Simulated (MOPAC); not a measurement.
**Frequency calculation, with input and output: SF6 (part 1 of 2)**

SF6, computed with PM6-D3H4, closed shell, dispersion D3H4 (MOPAC 23.2.5).

The geometry was optimised with PM6-D3H4.

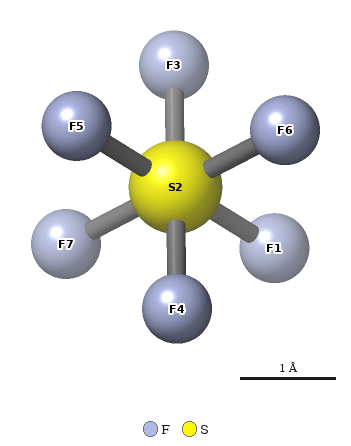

**Figure 1.** The input geometry (ball-and-stick view, seen at a tilt; atoms are numbered from 1 in the order of the input). Bond lengths as drawn: F–S 1.55 Å.

### The input (calc.mop)
```
PM6-D3H4 CHARGE=0 THERMO FORCE SINGLET AUX(PRECISION=6) THREADS=1
F6S frequencies
FS(F)(F)(F)(F)F
F -0.567412 1 -1.301030 1 0.645836 1
S -0.002257 1 -0.003551 1 0.005395 1
F 1.156644 1 0.002179 1 1.039784 1
F -1.161120 1 -0.009257 1 -1.028970 1
F 0.562976 1 1.293932 1 -0.634940 1
F -0.868706 1 0.850482 1 0.971271 1
F 0.863969 1 -0.857645 1 -0.960556 1
```

Hardware: 1 thread of Intel Xeon (Granite Rapids), 64 GiB of memory available, shared host.

Command:
```bash
mopac calc.mop
```

### The program's output
```
MOPAC v23.2.5
PM6-D3H4 CALCULATION RESULTS

 *  PM6-D3H4   - CORRECT DISPERSION AND HYDROGEN BOND TERMS USING THE D3H4 METHOD
 *  SINGLET    - SPIN STATE DEFINED AS A SINGLET
 *
 *
 *
 *                 CHARGE ON SYSTEM = 0
 *
 *
 *
 *  FORCE      - FORCE CALCULATION SPECIFIED
 *  THREADS=1  - MULTI-THREADING NOT USED
 *  AUX        - OUTPUT AUXILIARY INFORMATION
 *  THERMO     - THERMODYNAMIC QUANTITIES TO BE CALCULATED
PM6-D3H4 CHARGE=0 THERMO FORCE SINGLET AUX(PRECISION=6) THREADS=1
 F6S frequencies
 FS(F)(F)(F)(F)F
   ATOM   CHEMICAL          X               Y               Z
  NUMBER   SYMBOL      (ANGSTROMS)     (ANGSTROMS)     (ANGSTROMS)

     1       F         -0.56741200  *  -1.30103000  *   0.64583600  *
     2       S         -0.00225700  *  -0.00355100  *   0.00539500  *
     3       F          1.15664400  *   0.00217900  *   1.03978400  *
     4       F         -1.16112000  *  -0.00925700  *  -1.02897000  *
     5       F          0.56297600  *   1.29393200  *  -0.63494000  *
     6       F         -0.86870600  *   0.85048200  *   0.97127100  *
     7       F          0.86396900  *  -0.85764500  *  -0.96055600  *

          CARTESIAN COORDINATES

    NO.       ATOM           X           Y           Z

     1         F         -0.5674     -1.3010      0.6458
     2         S         -0.0023     -0.0036      0.0054
     3         F          1.1566      0.0022      1.0398
     4         F         -1.1611     -0.0093     -1.0290
     5         F          0.5630      1.2939     -0.6349
     6         F         -0.8687      0.8505      0.9713
     7         F          0.8640     -0.8576     -0.9606

           Empirical Formula: F6 S  =     7 atoms

      MOLECULAR POINT GROUP   :   Oh

 SINGLET STATE CALCULATION

      RHF CALCULATION, NO. OF DOUBLY OCCUPIED LEVELS = 24

          HEAT OF FORMATION =    -302.264206 KCALS/MOLE

          CARTESIAN COORDINATE DERIVATIVES

   NUMBER  ATOM         X            Y            Z

     1       F     -0.005563     0.002673    -0.005565
     2       S      0.010520    -0.009814     0.019042
     3       F      0.001239     0.017460    -0.000488
     4       F     -0.000153     0.012872     0.002330
     5       F      0.005189     0.004065     0.005661
     6       F     -0.011229    -0.012220    -0.009718
     7       F     -0.000002    -0.015037    -0.011262

 DIPOLE           X         Y         Z       TOTAL
 POINT-CHG.     0.000     0.000     0.000     0.000
 HYBRID         0.000     0.000    -0.000     0.000
 SUM            0.000     0.000     0.000     0.000

          GRADIENT NORM =   0.04376

          MOLECULAR WEIGHT =  146.05

          ROTATIONAL CONSTANTS IN CM(-1)

          A =    0.09193348   B =    0.09193205   C =    0.09193033

           PRINCIPAL MOMENTS OF INERTIA IN UNITS OF 10**(-40)*GRAM-CM**2

          A =      304.4892   B =      304.4939   C =      304.4996

          ORIENTATION OF MOLECULE IN FORCE CALCULATION

    NO.       ATOM         X         Y         Z

     1          F      -1.5534    0.0000    0.0000
     2          S       0.0000    0.0000    0.0000
     3          F      -0.0000    1.5534    0.0000
     4          F       0.0001   -1.5533    0.0000
     5          F       1.5534    0.0001   -0.0000
     6          F      -0.0001   -0.0001   -1.5534
     7          F       0.0000   -0.0001    1.5534

    FIRST DERIVATIVES WILL BE USED IN THE CALCULATION OF SECOND DERIVATIVES

          ESTIMATED TIME TO COMPLETE CALCULATION =        0.16 SECONDS

    FOR POINT-GROUP Oh   THERE ARE  48 UNIQUE SYMMETRY FUNCTIONS.

 STEP:   1 TIME =     0.00 SECS, INTEGRAL =      0.00 TIME LEFT: 172799.99
 STEP:   2 TIME =     0.00 SECS, INTEGRAL =      0.01 TIME LEFT: 172799.99
 STEP:   3 TIME =     0.00 SECS, INTEGRAL =      0.01 TIME LEFT: 172799.98
 STEP:   4 TIME =     0.00 SECS, INTEGRAL =      0.02 TIME LEFT: 172799.98
 STEP:   5 TIME =     0.00 SECS, INTEGRAL =      0.02 TIME LEFT: 172799.98
 STEP:   6 TIME =     0.00 SECS, INTEGRAL =      0.02 TIME LEFT: 172799.97
 STEP:   7                       INTEGRAL =      0.02 TIME LEFT: 172799.97
 STEP:   8                       INTEGRAL =      0.02 TIME LEFT: 172799.97
 STEP:   9                       INTEGRAL =      0.02 TIME LEFT: 172799.97
 STEP:  10                       INTEGRAL =      0.02 TIME LEFT: 172799.97
 STEP:  11                       INTEGRAL =      0.02 TIME LEFT: 172799.97
 STEP:  12                       INTEGRAL =      0.02 TIME LEFT: 172799.97
 STEP:  13                       INTEGRAL =      0.02 TIME LEFT: 172799.97
 STEP:  14                       INTEGRAL =      0.02 TIME LEFT: 172799.97
 STEP:  15                       INTEGRAL =      0.02 TIME LEFT: 172799.97
 STEP:  16                       INTEGRAL =      0.02 TIME LEFT: 172799.97
 STEP:  17                       INTEGRAL =      0.02 TIME LEFT: 172799.97
 STEP:  18                       INTEGRAL =      0.02 TIME LEFT: 172799.97
 STEP:  19                       INTEGRAL =      0.02 TIME LEFT: 172799.97
 STEP:  20                       INTEGRAL =      0.02 TIME LEFT: 172799.97
 STEP:  21                       INTEGRAL =      0.02 TIME LEFT: 172799.97

(To convert to Hartree/Bohr^2, multiply by (10^(-21) x N x a0^2)/(4.184 x 627.51) =  0.0642)

           FORCE MATRIX IN MILLIDYNES/ANGSTROM

                  F  1       S  2       F  3       F  4       F  5       F  6
 ------------------------------------------------------------------------------
     F    1   3.926343
     S    2   2.717308  12.773474
     F    3   0.682091   2.716177   3.926343
     F    4   0.681744   2.716556   0.091322   3.926343
     F    5   0.091322   2.716366   0.681744   0.682091   3.926343
     F    6   0.682470   2.716274   0.682163   0.682470   0.682163   3.926343
     F    7   0.682163   2.716584   0.682470   0.682163   0.682470   0.091322

                  F  7
 ------------------
     F    7   3.926343

          HEAT OF FORMATION =    -302.264206 KCALS/MOLE

          ZERO POINT ENERGY      10.426 KCAL/MOL

           NORMAL COORDINATE ANALYSIS (Total motion = 1 Angstrom)

   Root No.       1         2         3         4         5         6         7         8

                 1 T2u     1 T2u     1 T2u     1 T2g     1 T2g     1 T2g     1 T1u     1 T1u

                 246.9     246.9     246.9     374.8     374.8     374.8     447.8     447.8

           1   -0.0000    0.0000   -0.0000    0.0000   -0.0000    0.0000    0.1490    0.0175
           2   -0.0001   -0.0435    0.2262   -0.2403    0.0049    0.0173    0.0361   -0.0341
           3   -0.2498   -0.0004   -0.0002   -0.0023   -0.2311    0.0348    0.0062   -0.1319
           4    0.0000   -0.0000   -0.0000   -0.0000    0.0000    0.0000    0.1367    0.0161
           5    0.0000    0.0000   -0.0000    0.0000   -0.0000   -0.0000   -0.0374    0.0352
           6    0.0000    0.0000    0.0000   -0.0000    0.0000    0.0000   -0.0064    0.1365
           7   -0.0004    0.2261    0.0435    0.2403   -0.0049   -0.0173   -0.1322   -0.0155
           8   -0.0000    0.0000    0.0000    0.0000    0.0000    0.0000   -0.0407    0.0384
           9    0.2498    0.0004    0.0002   -0.0185   -0.0348   -0.2289    0.0062   -0.1319
          10   -0.0004    0.2262    0.0435   -0.2403    0.0049    0.0173   -0.1322   -0.0155
          11   -0.0000    0.0000    0.0000   -0.0000   -0.0000   -0.0000   -0.0407    0.0384
          12    0.2498    0.0004    0.0002    0.0185    0.0348    0.2289    0.0062   -0.1319
          13   -0.0000    0.0000   -0.0000   -0.0000    0.0000   -0.0000    0.1490    0.0175
          14   -0.0001   -0.0435    0.2262    0.2403   -0.0049   -0.0173    0.0362   -0.0341
          15   -0.2498   -0.0004   -0.0002    0.0023    0.2311   -0.0348    0.0062   -0.1319
          16    0.0004   -0.2262   -0.0435   -0.0023   -0.2311    0.0348   -0.1322   -0.0155
          17    0.0001    0.0435   -0.2262    0.0185    0.0348    0.2289    0.0361   -0.0341
          18    0.0000    0.0000   -0.0000    0.0000    0.0000    0.0000   -0.0070    0.1487
          19    0.0004   -0.2262   -0.0435    0.0023    0.2311   -0.0348   -0.1322   -0.0155
          20    0.0001    0.0435   -0.2262   -0.0185   -0.0348   -0.2289    0.0362   -0.0341
          21    0.0000    0.0000   -0.0000   -0.0000   -0.0000   -0.0000   -0.0070    0.1487

   Root No.       9        10        11        12        13        14        15

                 1 T1u     1 Eg      1 Eg      1 A1g     2 T1u     2 T1u     2 T1u

                 447.8     519.1     519.1     693.5     784.4     784.4     784.4

           1    0.0374   -0.2500    0.0763    0.1667   -0.2834   -0.0147   -0.0198
           2   -0.1278   -0.0000    0.0000    0.0000    0.0005   -0.0056   -0.0017
           3    0.0369    0.0000    0.0000   -0.0000    0.0004    0.0017   -0.0056
           4    0.0344    0.0000    0.0000   -0.0000    0.3511    0.0182    0.0246
           5    0.1322    0.0000    0.0000   -0.0000   -0.0269    0.3071    0.0913
           6   -0.0382   -0.0000    0.0000   -0.0000   -0.0203   -0.0934    0.3047
           7   -0.0332   -0.0000    0.0000    0.0000   -0.0064   -0.0003   -0.0005
           8    0.1441   -0.1926   -0.1737   -0.1667    0.0217   -0.2478   -0.0737
           9    0.0369   -0.0000   -0.0000   -0.0000    0.0004    0.0017   -0.0056
          10   -0.0332    0.0000   -0.0000   -0.0000   -0.0065   -0.0003   -0.0005
          11    0.1441    0.1926    0.1737    0.1667    0.0217   -0.2478   -0.0737
          12    0.0369    0.0000    0.0000    0.0000    0.0004    0.0017   -0.0056
          13    0.0374    0.2500   -0.0763   -0.1667   -0.2834   -0.0147   -0.0198
          14   -0.1278    0.0000   -0.0000   -0.0000    0.0005   -0.0056   -0.0017
          15    0.0369   -0.0000   -0.0000    0.0000    0.0004    0.0017   -0.0056
          16   -0.0332    0.0000   -0.0000    0.0000   -0.0064   -0.0003   -0.0005
          17   -0.1278    0.0000    0.0000   -0.0000    0.0005   -0.0056   -0.0017
          18   -0.0416    0.0574   -0.2500    0.1667    0.0163    0.0754   -0.2459
          19   -0.0332   -0.0000    0.0000   -0.0000   -0.0065   -0.0003   -0.0005
          20   -0.1278   -0.0000   -0.0000    0.0000    0.0005   -0.0056   -0.0017
          21   -0.0416   -0.0574    0.2500   -0.1667    0.0163    0.0754   -0.2459

           MASS-WEIGHTED COORDINATE ANALYSIS (NORMAL COORDINATES)

   Root No.       1         2         3         4         5         6         7         8

                 1 T2u     1 T2u     1 T2u     1 T2g     1 T2g     1 T2g     1 T1u     1 T1u

                 246.9     246.9     246.9     374.8     374.8     374.8     447.8     447.8

           1   -0.0000    0.0000   -0.0000    0.0000   -0.0000    0.0000    0.3775    0.0386
           2    0.0053   -0.1109    0.4875   -0.4984    0.0112    0.0383    0.0870   -0.0964
           3   -0.4999   -0.0061    0.0041   -0.0051   -0.4938    0.0782    0.0093   -0.3307
           4    0.0000   -0.0000   -0.0000   -0.0000    0.0000    0.0000    0.4500    0.0461
           5    0.0000    0.0000   -0.0000    0.0000   -0.0000   -0.0000   -0.1169    0.1295
           6    0.0000    0.0000    0.0000   -0.0000    0.0000    0.0000   -0.0126    0.4444
           7   -0.0051    0.4875    0.1109    0.4984   -0.0112   -0.0383   -0.3349   -0.0343
           8   -0.0000   -0.0000    0.0000    0.0000    0.0000    0.0000   -0.0981    0.1087
           9    0.5000    0.0061   -0.0040   -0.0396   -0.0776   -0.4924    0.0093   -0.3306
          10   -0.0051    0.4875    0.1109   -0.4984    0.0112    0.0383   -0.3349   -0.0343
          11   -0.0000   -0.0000    0.0000   -0.0000   -0.0000   -0.0000   -0.0981    0.1087
          12    0.4999    0.0061   -0.0040    0.0396    0.0776    0.4924    0.0093   -0.3307
          13   -0.0000    0.0000   -0.0000   -0.0000    0.0000   -0.0000    0.3775    0.0386
          14    0.0053   -0.1109    0.4875    0.4984   -0.0112   -0.0383    0.0870   -0.0964
          15   -0.4999   -0.0061    0.0041    0.0051    0.4938   -0.0782    0.0093   -0.3307
          16    0.0051   -0.4875   -0.1109   -0.0051   -0.4938    0.0782   -0.3349   -0.0343
          17   -0.0053    0.1109   -0.4875    0.0396    0.0775    0.4924    0.0870   -0.0964
          18   -0.0000    0.0000   -0.0000    0.0000    0.0000    0.0000   -0.0105    0.3727
          19    0.0051   -0.4875   -0.1109    0.0051    0.4938   -0.0782   -0.3349   -0.0343
          20   -0.0053    0.1109   -0.4875   -0.0396   -0.0775   -0.4924    0.0870   -0.0965
          21   -0.0000    0.0000   -0.0000   -0.0000   -0.0000   -0.0000   -0.0105    0.3727

   Root No.       9        10        11        12        13        14        15

                 1 T1u     1 Eg      1 Eg      1 A1g     2 T1u     2 T1u     2 T1u

                 447.8     519.1     519.1     693.5     784.4     784.4     784.4

           1    0.0908   -0.5495    0.1770    0.4082   -0.4647   -0.0223   -0.0351
           2   -0.3208   -0.0000    0.0000    0.0000    0.0007   -0.0101   -0.0031
           3    0.1019    0.0000    0.0000   -0.0000    0.0006    0.0032   -0.0101
           4    0.1082    0.0000    0.0000   -0.0000    0.7481    0.0359    0.0564
           5    0.4312    0.0000    0.0000   -0.0000   -0.0510    0.7160    0.2209
           6   -0.1369   -0.0000    0.0000   -0.0000   -0.0433   -0.2239    0.7156
           7   -0.0805   -0.0000    0.0000    0.0000   -0.0106   -0.0005   -0.0008
           8    0.3616   -0.4281   -0.3874   -0.4082    0.0317   -0.4448   -0.1373
           9    0.1019   -0.0000   -0.0000   -0.0000    0.0006    0.0031   -0.0101
          10   -0.0805    0.0000   -0.0000   -0.0000   -0.0106   -0.0005   -0.0008
          11    0.3616    0.4281    0.3874    0.4082    0.0317   -0.4448   -0.1373
          12    0.1019    0.0000    0.0000    0.0000    0.0006    0.0031   -0.0101
          13    0.0908    0.5495   -0.1770   -0.4082   -0.4647   -0.0223   -0.0351
          14   -0.3209    0.0000   -0.0000   -0.0000    0.0007   -0.0101   -0.0031
          15    0.1019   -0.0000   -0.0000    0.0000    0.0006    0.0032   -0.0101
          16   -0.0805    0.0000   -0.0000    0.0000   -0.0106   -0.0005   -0.0008
          17   -0.3208    0.0000    0.0000   -0.0000    0.0007   -0.0101   -0.0031
          18   -0.1149    0.1215   -0.5644    0.4082    0.0269    0.1391   -0.4446
          19   -0.0805   -0.0000    0.0000   -0.0000   -0.0106   -0.0005   -0.0008
          20   -0.3208   -0.0000   -0.0000    0.0000    0.0007   -0.0101   -0.0031
          21   -0.1149   -0.1215    0.5644   -0.4082    0.0269    0.1391   -0.4446

          DESCRIPTION OF VIBRATIONS
```

The MOPAC run behind this (7 atoms in its input) needed 0.06 s of wall time on one thread of Intel Xeon 6975P-C (Granite Rapids). The machine was shared with other jobs, which can slow a run.
